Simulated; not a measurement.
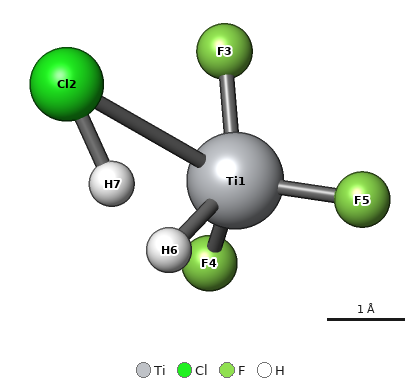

The structure as given in the input (ball-and-stick view, seen at a tilt; atoms are numbered from 1 in the order of the input). Sticks mark near contacts.

## Molecular dynamics, with input and output: TiH₂ClF₃ (part 1 of 4)

TiH₂ClF₃, computed with RKS BLYP-D4/def2-mTZVP.

It belongs to a series of runs on one base structure; here: dynamics from the highest image of the converged band. Figures and captions count atoms from 1; the log counts them from 0 in places.

Input file
```yaml
crystal:
  periodic: [false, false, false]
  atoms:
    - { symbol: Ti, position_ang: [-0.373099, 0.002176, -0.233584] }
    - { symbol: Cl, position_ang: [-0.029538, -0.014174, 2.820403] }
    - { symbol: F, position_ang: [1.388982, 0.007744, 0.024837] }
    - { symbol: F, position_ang: [-0.791235, 1.444739, -1.160694] }
    - { symbol: F, position_ang: [-0.788848, -1.451449, -1.144177] }
    - { symbol: H, position_ang: [-1.741108, 0.011923, 0.891649] }
    - { symbol: H, position_ang: [-1.156753, -0.000958, 1.955664] }
basis:
  gaussian: { orbitals: def2-mTZVP }
hamiltonian:
  xc: blyp
  dispersion: d4
md:
  timestep: 0.5
  n_steps: 200
  ensemble: nve
  temperature: 300.0
  initial_velocities: maxwell_boltzmann
  seed: 11472
```

Command:
```bash
dft run input.yaml --threads 4 --pin off --max-ram 5120MiB --backend cpu --events-out ev --progress --plain --runs-dir out
```

What the program printed
```
Engine: dft, aarch64-unknown-linux-gnu
Functional definition: BLYP
  parameter beta = 0.0042
  parameter a = 0.04918
  parameter b = 0.132
  parameter c = 0.2533
  parameter d = 0.349
  exchange = b88_x(beta = beta)
  correlation = lyp_c(a = a, b = b, c = c, d = d)
1088 factors; their error is unknown
mean field evaluation 1: about -43822.6624 eV, gradient 7.4e1 eV
mean field evaluation 2: about -43377.1644 eV, gradient 5.7e2 eV
mean field evaluation 4: about -43826.4937 eV, gradient 5.1e1 eV
mean field evaluation 8: about -43830.6954 eV, gradient 5.5e-1 eV
mean field evaluation 16: about -43830.6860 eV, gradient 8.0e-4 eV
mean field -43830.68604486 eV, -1610.7480026426 hartree, gradient 6.3e-5 eV, S^2 0.000000; 0 other end points of the search recorded, 0 dependent functions left out
the calculation of the forces begins
reference -43830.68639163 eV, -1610.7480153861 hartree; 34, 34 occupied and 84, 84 virtual orbitals, 1088 factors
md step     0: t =     0.00 fs  T =   300.0 K  F+E_penalty+E_count = -43830.99257475 eV  E_kin = 0.193890 eV  conserved = -43830.79868475 eV  (32 SCF iters)
these checks for a lower state are left out or cut short: starts, cluster_reference, orbital_swaps, neighbouring_geometries, increment
1088 factors; their error is unknown
mean field -43830.68615348 eV, -1610.7480066343 hartree, gradient 2.0e-5 eV, S^2 0.000000; 0 other end points of the search recorded, 0 dependent functions left out
the calculation of the forces begins
reference -43830.68650040 eV, -1610.7480193834 hartree; 34, 34 occupied and 84, 84 virtual orbitals, 1088 factors
md step     1: t =     0.50 fs  T =   299.7 K  F+E_penalty+E_count = -43830.99235125 eV  E_kin = 0.193667 eV  conserved = -43830.79868473 eV  (34 SCF iters, 3 dispersion substeps)
[... from here on the SCF iterations and repeated set-up lines of each step are left out, up to the last step ...]
md step     2: t =     1.00 fs  T =   297.4 K  F+E_penalty+E_count = -43830.99090135 eV  E_kin = 0.192221 eV  conserved = -43830.79868046 eV  (35 SCF iters, 3 dispersion substeps)
md step     3: t =     1.50 fs  T =   293.4 K  F+E_penalty+E_count = -43830.98829953 eV  E_kin = 0.189628 eV  conserved = -43830.79867172 eV  (35 SCF iters, 3 dispersion substeps)
md step     4: t =     2.00 fs  T =   287.8 K  F+E_penalty+E_count = -43830.98469114 eV  E_kin = 0.186032 eV  conserved = -43830.79865881 eV  (34 SCF iters, 3 dispersion substeps)
md step     5: t =     2.50 fs  T =   281.1 K  F+E_penalty+E_count = -43830.98028734 eV  E_kin = 0.181645 eV  conserved = -43830.79864265 eV  (35 SCF iters, 3 dispersion substeps)
md step     6: t =     3.00 fs  T =   273.4 K  F+E_penalty+E_count = -43830.97535126 eV  E_kin = 0.176727 eV  conserved = -43830.79862406 eV  (35 SCF iters, 3 dispersion substeps)
md step     7: t =     3.50 fs  T =   265.5 K  F+E_penalty+E_count = -43830.97017823 eV  E_kin = 0.171573 eV  conserved = -43830.79860541 eV  (35 SCF iters, 3 dispersion substeps)
md step     8: t =     4.00 fs  T =   257.6 K  F+E_penalty+E_count = -43830.96506449 eV  E_kin = 0.166476 eV  conserved = -43830.79858862 eV  (35 SCF iters, 3 dispersion substeps)
md step     9: t =     4.50 fs  T =   250.2 K  F+E_penalty+E_count = -43830.96027428 eV  E_kin = 0.161698 eV  conserved = -43830.79857592 eV  (34 SCF iters, 3 dispersion substeps)
md step    10: t =     5.00 fs  T =   243.6 K  F+E_penalty+E_count = -43830.95600583 eV  E_kin = 0.157437 eV  conserved = -43830.79856903 eV  (35 SCF iters, 3 dispersion substeps)
md step    11: t =     5.50 fs  T =   238.0 K  F+E_penalty+E_count = -43830.95236499 eV  E_kin = 0.153796 eV  conserved = -43830.79856887 eV  (36 SCF iters, 3 dispersion substeps)
md step    12: t =     6.00 fs  T =   233.3 K  F+E_penalty+E_count = -43830.94935208 eV  E_kin = 0.150777 eV  conserved = -43830.79857526 eV  (34 SCF iters, 3 dispersion substeps)
md step    13: t =     6.50 fs  T =   229.4 K  F+E_penalty+E_count = -43830.94686607 eV  E_kin = 0.148279 eV  conserved = -43830.79858682 eV  (34 SCF iters, 3 dispersion substeps)
md step    14: t =     7.00 fs  T =   226.1 K  F+E_penalty+E_count = -43830.94472611 eV  E_kin = 0.146125 eV  conserved = -43830.79860133 eV  (35 SCF iters, 3 dispersion substeps)
md step    15: t =     7.50 fs  T =   222.9 K  F+E_penalty+E_count = -43830.94270634 eV  E_kin = 0.144090 eV  conserved = -43830.79861618 eV  (34 SCF iters, 3 dispersion substeps)
md step    16: t =     8.00 fs  T =   219.6 K  F+E_penalty+E_count = -43830.94057692 eV  E_kin = 0.141948 eV  conserved = -43830.79862869 eV  (34 SCF iters, 3 dispersion substeps)
md step    17: t =     8.50 fs  T =   215.9 K  F+E_penalty+E_count = -43830.93814420 eV  E_kin = 0.139507 eV  conserved = -43830.79863701 eV  (34 SCF iters, 3 dispersion substeps)
md step    18: t =     9.00 fs  T =   211.4 K  F+E_penalty+E_count = -43830.93528154 eV  E_kin = 0.136642 eV  conserved = -43830.79863985 eV  (36 SCF iters, 3 dispersion substeps)
md step    19: t =     9.50 fs  T =   206.3 K  F+E_penalty+E_count = -43830.93194851 eV  E_kin = 0.133312 eV  conserved = -43830.79863697 eV  (34 SCF iters, 3 dispersion substeps)
md step    20: t =    10.00 fs  T =   200.5 K  F+E_penalty+E_count = -43830.92819530 eV  E_kin = 0.129566 eV  conserved = -43830.79862893 eV  (34 SCF iters, 3 dispersion substeps)
md step    21: t =    10.50 fs  T =   194.2 K  F+E_penalty+E_count = -43830.92415409 eV  E_kin = 0.125537 eV  conserved = -43830.79861692 eV  (35 SCF iters, 3 dispersion substeps)
md step    22: t =    11.00 fs  T =   187.9 K  F+E_penalty+E_count = -43830.92001972 eV  E_kin = 0.121417 eV  conserved = -43830.79860264 eV  (34 SCF iters, 3 dispersion substeps)
md step    23: t =    11.50 fs  T =   181.7 K  F+E_penalty+E_count = -43830.91602271 eV  E_kin = 0.117435 eV  conserved = -43830.79858803 eV  (35 SCF iters, 3 dispersion substeps)
md step    24: t =    12.00 fs  T =   176.1 K  F+E_penalty+E_count = -43830.91239807 eV  E_kin = 0.113823 eV  conserved = -43830.79857510 eV  (36 SCF iters, 3 dispersion substeps)
md step    25: t =    12.50 fs  T =   171.4 K  F+E_penalty+E_count = -43830.90935312 eV  E_kin = 0.110787 eV  conserved = -43830.79856572 eV  (36 SCF iters, 3 dispersion substeps)
md step    26: t =    13.00 fs  T =   167.8 K  F+E_penalty+E_count = -43830.90703750 eV  E_kin = 0.108476 eV  conserved = -43830.79856139 eV  (34 SCF iters, 3 dispersion substeps)
md step    27: t =    13.50 fs  T =   165.5 K  F+E_penalty+E_count = -43830.90551892 eV  E_kin = 0.106956 eV  conserved = -43830.79856326 eV  (35 SCF iters, 3 dispersion substeps)
md step    28: t =    14.00 fs  T =   164.3 K  F+E_penalty+E_count = -43830.90476750 eV  E_kin = 0.106196 eV  conserved = -43830.79857148 eV  (36 SCF iters, 3 dispersion substeps)
md step    29: t =    14.50 fs  T =   164.1 K  F+E_penalty+E_count = -43830.90465325 eV  E_kin = 0.106068 eV  conserved = -43830.79858533 eV  (35 SCF iters, 3 dispersion substeps)
md step    30: t =    15.00 fs  T =   164.6 K  F+E_penalty+E_count = -43830.90495896 eV  E_kin = 0.106356 eV  conserved = -43830.79860295 eV  (36 SCF iters, 3 dispersion substeps)
md step    31: t =    15.50 fs  T =   165.2 K  F+E_penalty+E_count = -43830.90541052 eV  E_kin = 0.106789 eV  conserved = -43830.79862144 eV  (35 SCF iters, 3 dispersion substeps)
md step    32: t =    16.00 fs  T =   165.7 K  F+E_penalty+E_count = -43830.90572354 eV  E_kin = 0.107086 eV  conserved = -43830.79863731 eV  (36 SCF iters, 3 dispersion substeps)
md step    33: t =    16.50 fs  T =   165.6 K  F+E_penalty+E_count = -43830.90565973 eV  E_kin = 0.107013 eV  conserved = -43830.79864661 eV  (36 SCF iters, 3 dispersion substeps)
md step    34: t =    17.00 fs  T =   164.7 K  F+E_penalty+E_count = -43830.90508448 eV  E_kin = 0.106438 eV  conserved = -43830.79864662 eV  (36 SCF iters, 3 dispersion substeps)
md step    35: t =    17.50 fs  T =   163.0 K  F+E_penalty+E_count = -43830.90400833 eV  E_kin = 0.105372 eV  conserved = -43830.79863661 eV  (36 SCF iters, 3 dispersion substeps)
md step    36: t =    18.00 fs  T =   160.9 K  F+E_penalty+E_count = -43830.90259761 eV  E_kin = 0.103979 eV  conserved = -43830.79861837 eV  (35 SCF iters, 3 dispersion substeps)
md step    37: t =    18.50 fs  T =   158.7 K  F+E_penalty+E_count = -43830.90114353 eV  E_kin = 0.102547 eV  conserved = -43830.79859656 eV  (35 SCF iters, 3 dispersion substeps)
md step    38: t =    19.00 fs  T =   156.9 K  F+E_penalty+E_count = -43830.89998912 eV  E_kin = 0.101412 eV  conserved = -43830.79857756 eV  (28 SCF iters, 3 dispersion substeps)
md step    39: t =    19.50 fs  T =   156.1 K  F+E_penalty+E_count = -43830.89943046 eV  E_kin = 0.100863 eV  conserved = -43830.79856765 eV  (35 SCF iters, 3 dispersion substeps)
md step    40: t =    20.00 fs  T =   156.4 K  F+E_penalty+E_count = -43830.89962066 eV  E_kin = 0.101050 eV  conserved = -43830.79857077 eV  (28 SCF iters, 3 dispersion substeps)
md step    41: t =    20.50 fs  T =   157.7 K  F+E_penalty+E_count = -43830.90050912 eV  E_kin = 0.101922 eV  conserved = -43830.79858711 eV  (28 SCF iters, 3 dispersion substeps)
md step    42: t =    21.00 fs  T =   159.7 K  F+E_penalty+E_count = -43830.90183827 eV  E_kin = 0.103225 eV  conserved = -43830.79861308 eV  (28 SCF iters, 3 dispersion substeps)
md step    43: t =    21.50 fs  T =   161.8 K  F+E_penalty+E_count = -43830.90319977 eV  E_kin = 0.104557 eV  conserved = -43830.79864229 eV  (35 SCF iters, 3 dispersion substeps)
md step    44: t =    22.00 fs  T =   163.2 K  F+E_penalty+E_count = -43830.90413183 eV  E_kin = 0.105464 eV  conserved = -43830.79866783 eV  (35 SCF iters, 3 dispersion substeps)
md step    45: t =    22.50 fs  T =   163.3 K  F+E_penalty+E_count = -43830.90422612 eV  E_kin = 0.105542 eV  conserved = -43830.79868447 eV  (35 SCF iters, 3 dispersion substeps)
md step    46: t =    23.00 fs  T =   161.7 K  F+E_penalty+E_count = -43830.90321277 eV  E_kin = 0.104524 eV  conserved = -43830.79868902 eV  (35 SCF iters, 3 dispersion substeps)
md step    47: t =    23.50 fs  T =   158.3 K  F+E_penalty+E_count = -43830.90100755 eV  E_kin = 0.102326 eV  conserved = -43830.79868166 eV  (35 SCF iters, 3 dispersion substeps)
md step    48: t =    24.00 fs  T =   153.3 K  F+E_penalty+E_count = -43830.89771346 eV  E_kin = 0.099049 eV  conserved = -43830.79866448 eV  (35 SCF iters, 3 dispersion substeps)
md step    49: t =    24.50 fs  T =   146.9 K  F+E_penalty+E_count = -43830.89358864 eV  E_kin = 0.094947 eV  conserved = -43830.79864128 eV  (34 SCF iters, 3 dispersion substeps)
md step    50: t =    25.00 fs  T =   139.8 K  F+E_penalty+E_count = -43830.88899156 eV  E_kin = 0.090376 eV  conserved = -43830.79861587 eV  (34 SCF iters, 3 dispersion substeps)
md step    51: t =    25.50 fs  T =   132.6 K  F+E_penalty+E_count = -43830.88432048 eV  E_kin = 0.085729 eV  conserved = -43830.79859171 eV  (30 SCF iters, 3 dispersion substeps)
md step    52: t =    26.00 fs  T =   125.9 K  F+E_penalty+E_count = -43830.87995656 eV  E_kin = 0.081385 eV  conserved = -43830.79857173 eV  (30 SCF iters, 3 dispersion substeps)
md step    53: t =    26.50 fs  T =   120.2 K  F+E_penalty+E_count = -43830.87621673 eV  E_kin = 0.077659 eV  conserved = -43830.79855789 eV  (30 SCF iters, 3 dispersion substeps)
md step    54: t =    27.00 fs  T =   115.7 K  F+E_penalty+E_count = -43830.87332036 eV  E_kin = 0.074769 eV  conserved = -43830.79855159 eV  (28 SCF iters, 3 dispersion substeps)
md step    55: t =    27.50 fs  T =   112.7 K  F+E_penalty+E_count = -43830.87136821 eV  E_kin = 0.072815 eV  conserved = -43830.79855299 eV  (28 SCF iters, 3 dispersion substeps)
md step    56: t =    28.00 fs  T =   111.1 K  F+E_penalty+E_count = -43830.87033633 eV  E_kin = 0.071774 eV  conserved = -43830.79856210 eV  (28 SCF iters, 3 dispersion substeps)
md step    57: t =    28.50 fs  T =   110.6 K  F+E_penalty+E_count = -43830.87008043 eV  E_kin = 0.071503 eV  conserved = -43830.79857767 eV  (29 SCF iters, 3 dispersion substeps)
md step    58: t =    29.00 fs  T =   111.0 K  F+E_penalty+E_count = -43830.87035487 eV  E_kin = 0.071757 eV  conserved = -43830.79859776 eV  (28 SCF iters, 3 dispersion substeps)
md step    59: t =    29.50 fs  T =   111.8 K  F+E_penalty+E_count = -43830.87084386 eV  E_kin = 0.072224 eV  conserved = -43830.79861981 eV  (35 SCF iters, 3 dispersion substeps)
md step    60: t =    30.00 fs  T =   112.3 K  F+E_penalty+E_count = -43830.87120470 eV  E_kin = 0.072564 eV  conserved = -43830.79864043 eV  (35 SCF iters, 3 dispersion substeps)
md step    61: t =    30.50 fs  T =   112.1 K  F+E_penalty+E_count = -43830.87112162 eV  E_kin = 0.072466 eV  conserved = -43830.79865610 eV  (35 SCF iters, 3 dispersion substeps)
md step    62: t =    31.00 fs  T =   110.9 K  F+E_penalty+E_count = -43830.87036279 eV  E_kin = 0.071700 eV  conserved = -43830.79866316 eV  (35 SCF iters, 3 dispersion substeps)
md step    63: t =    31.50 fs  T =   108.6 K  F+E_penalty+E_count = -43830.86883284 eV  E_kin = 0.070173 eV  conserved = -43830.79865946 eV  (36 SCF iters, 3 dispersion substeps)
md step    64: t =    32.00 fs  T =   105.2 K  F+E_penalty+E_count = -43830.86660545 eV  E_kin = 0.067960 eV  conserved = -43830.79864496 eV  (36 SCF iters, 3 dispersion substeps)
md step    65: t =    32.50 fs  T =   101.0 K  F+E_penalty+E_count = -43830.86392298 eV  E_kin = 0.065301 eV  conserved = -43830.79862206 eV  (36 SCF iters, 3 dispersion substeps)
md step    66: t =    33.00 fs  T =    96.8 K  F+E_penalty+E_count = -43830.86115557 eV  E_kin = 0.062560 eV  conserved = -43830.79859586 eV  (29 SCF iters, 3 dispersion substeps)
md step    67: t =    33.50 fs  T =    93.1 K  F+E_penalty+E_count = -43830.85872078 eV  E_kin = 0.060148 eV  conserved = -43830.79857290 eV  (28 SCF iters, 3 dispersion substeps)
md step    68: t =    34.00 fs  T =    90.4 K  F+E_penalty+E_count = -43830.85698164 eV  E_kin = 0.058422 eV  conserved = -43830.79855934 eV  (29 SCF iters, 3 dispersion substeps)
md step    69: t =    34.50 fs  T =    89.1 K  F+E_penalty+E_count = -43830.85615192 eV  E_kin = 0.057593 eV  conserved = -43830.79855889 eV  (29 SCF iters, 3 dispersion substeps)
md step    70: t =    35.00 fs  T =    89.2 K  F+E_penalty+E_count = -43830.85623945 eV  E_kin = 0.057668 eV  conserved = -43830.79857131 eV  (29 SCF iters, 3 dispersion substeps)
md step    71: t =    35.50 fs  T =    90.4 K  F+E_penalty+E_count = -43830.85704864 eV  E_kin = 0.058456 eV  conserved = -43830.79859289 eV  (28 SCF iters, 3 dispersion substeps)
md step    72: t =    36.00 fs  T =    92.3 K  F+E_penalty+E_count = -43830.85824033 eV  E_kin = 0.059623 eV  conserved = -43830.79861714 eV  (30 SCF iters, 3 dispersion substeps)
md step    73: t =    36.50 fs  T =    94.1 K  F+E_penalty+E_count = -43830.85943066 eV  E_kin = 0.060793 eV  conserved = -43830.79863736 eV  (29 SCF iters, 3 dispersion substeps)
md step    74: t =    37.00 fs  T =    95.4 K  F+E_penalty+E_count = -43830.86029478 eV  E_kin = 0.061646 eV  conserved = -43830.79864847 eV  (36 SCF iters, 3 dispersion substeps)
md step    75: t =    37.50 fs  T =    95.9 K  F+E_penalty+E_count = -43830.86064627 eV  E_kin = 0.061998 eV  conserved = -43830.79864839 eV  (36 SCF iters, 3 dispersion substeps)
md step    76: t =    38.00 fs  T =    95.7 K  F+E_penalty+E_count = -43830.86047297 eV  E_kin = 0.061835 eV  conserved = -43830.79863781 eV  (37 SCF iters, 3 dispersion substeps)
md step    77: t =    38.50 fs  T =    94.9 K  F+E_penalty+E_count = -43830.85992768 eV  E_kin = 0.061308 eV  conserved = -43830.79861962 eV  (36 SCF iters, 3 dispersion substeps)
md step    78: t =    39.00 fs  T =    93.9 K  F+E_penalty+E_count = -43830.85928376 eV  E_kin = 0.060686 eV  conserved = -43830.79859825 eV  (36 SCF iters, 3 dispersion substeps)
md step    79: t =    39.50 fs  T =    93.3 K  F+E_penalty+E_count = -43830.85887010 eV  E_kin = 0.060292 eV  conserved = -43830.79857775 eV  (36 SCF iters, 3 dispersion substeps)
md step    80: t =    40.00 fs  T =    93.5 K  F+E_penalty+E_count = -43830.85900509 eV  E_kin = 0.060443 eV  conserved = -43830.79856186 eV  (30 SCF iters, 3 dispersion substeps)
md step    81: t =    40.50 fs  T =    95.0 K  F+E_penalty+E_count = -43830.85993878 eV  E_kin = 0.061386 eV  conserved = -43830.79855274 eV  (30 SCF iters, 3 dispersion substeps)
md step    82: t =    41.00 fs  T =    97.9 K  F+E_penalty+E_count = -43830.86181446 eV  E_kin = 0.063263 eV  conserved = -43830.79855172 eV  (30 SCF iters, 3 dispersion substeps)
md step    83: t =    41.50 fs  T =   102.3 K  F+E_penalty+E_count = -43830.86464901 eV  E_kin = 0.066090 eV  conserved = -43830.79855855 eV  (30 SCF iters, 3 dispersion substeps)
md step    84: t =    42.00 fs  T =   107.9 K  F+E_penalty+E_count = -43830.86833458 eV  E_kin = 0.069763 eV  conserved = -43830.79857202 eV  (34 SCF iters, 3 dispersion substeps)
md step    85: t =    42.50 fs  T =   114.6 K  F+E_penalty+E_count = -43830.87265703 eV  E_kin = 0.074067 eV  conserved = -43830.79859017 eV  (30 SCF iters, 3 dispersion substeps)
md step    86: t =    43.00 fs  T =   121.8 K  F+E_penalty+E_count = -43830.87732740 eV  E_kin = 0.078717 eV  conserved = -43830.79861024 eV  (36 SCF iters, 3 dispersion substeps)
md step    87: t =    43.50 fs  T =   129.0 K  F+E_penalty+E_count = -43830.88202300 eV  E_kin = 0.083393 eV  conserved = -43830.79862970 eV  (36 SCF iters, 3 dispersion substeps)
md step    88: t =    44.00 fs  T =   135.8 K  F+E_penalty+E_count = -43830.88643090 eV  E_kin = 0.087785 eV  conserved = -43830.79864576 eV  (36 SCF iters, 3 dispersion substeps)
md step    89: t =    44.50 fs  T =   141.8 K  F+E_penalty+E_count = -43830.89029123 eV  E_kin = 0.091635 eV  conserved = -43830.79865615 eV  (36 SCF iters, 3 dispersion substeps)
md step    90: t =    45.00 fs  T =   146.6 K  F+E_penalty+E_count = -43830.89343349 eV  E_kin = 0.094774 eV  conserved = -43830.79865931 eV  (37 SCF iters, 3 dispersion substeps)
md step    91: t =    45.50 fs  T =   150.3 K  F+E_penalty+E_count = -43830.89580128 eV  E_kin = 0.097147 eV  conserved = -43830.79865471 eV  (36 SCF iters, 3 dispersion substeps)
md step    92: t =    46.00 fs  T =   152.9 K  F+E_penalty+E_count = -43830.89746097 eV  E_kin = 0.098818 eV  conserved = -43830.79864295 eV  (35 SCF iters, 3 dispersion substeps)
md step    93: t =    46.50 fs  T =   154.7 K  F+E_penalty+E_count = -43830.89859245 eV  E_kin = 0.099966 eV  conserved = -43830.79862603 eV  (34 SCF iters, 3 dispersion substeps)
md step    94: t =    47.00 fs  T =   156.0 K  F+E_penalty+E_count = -43830.89946040 eV  E_kin = 0.100854 eV  conserved = -43830.79860613 eV  (34 SCF iters, 3 dispersion substeps)
md step    95: t =    47.50 fs  T =   157.5 K  F+E_penalty+E_count = -43830.90037452 eV  E_kin = 0.101788 eV  conserved = -43830.79858682 eV  (34 SCF iters, 3 dispersion substeps)
md step    96: t =    48.00 fs  T =   159.5 K  F+E_penalty+E_count = -43830.90163971 eV  E_kin = 0.103069 eV  conserved = -43830.79857069 eV  (34 SCF iters, 3 dispersion substeps)
md step    97: t =    48.50 fs  T =   162.4 K  F+E_penalty+E_count = -43830.90351237 eV  E_kin = 0.104953 eV  conserved = -43830.79855986 eV  (35 SCF iters, 3 dispersion substeps)
md step    98: t =    49.00 fs  T =   166.5 K  F+E_penalty+E_count = -43830.90616727 eV  E_kin = 0.107612 eV  conserved = -43830.79855520 eV  (34 SCF iters, 3 dispersion substeps)
md step    99: t =    49.50 fs  T =   171.9 K  F+E_penalty+E_count = -43830.90968315 eV  E_kin = 0.111127 eV  conserved = -43830.79855613 eV  (34 SCF iters, 3 dispersion substeps)
md step   100: t =    50.00 fs  T =   178.7 K  F+E_penalty+E_count = -43830.91404823 eV  E_kin = 0.115487 eV  conserved = -43830.79856130 eV  (35 SCF iters, 3 dispersion substeps)
```

The BLYP-D4/def2-mTZVP dynamics run behind this (7 atoms in its input) took 5.7 min (wall time) on 4 threads of Arm Neoverse V1, with a peak memory of 0.17 GiB. The host was shared with other jobs. The program was a development build.
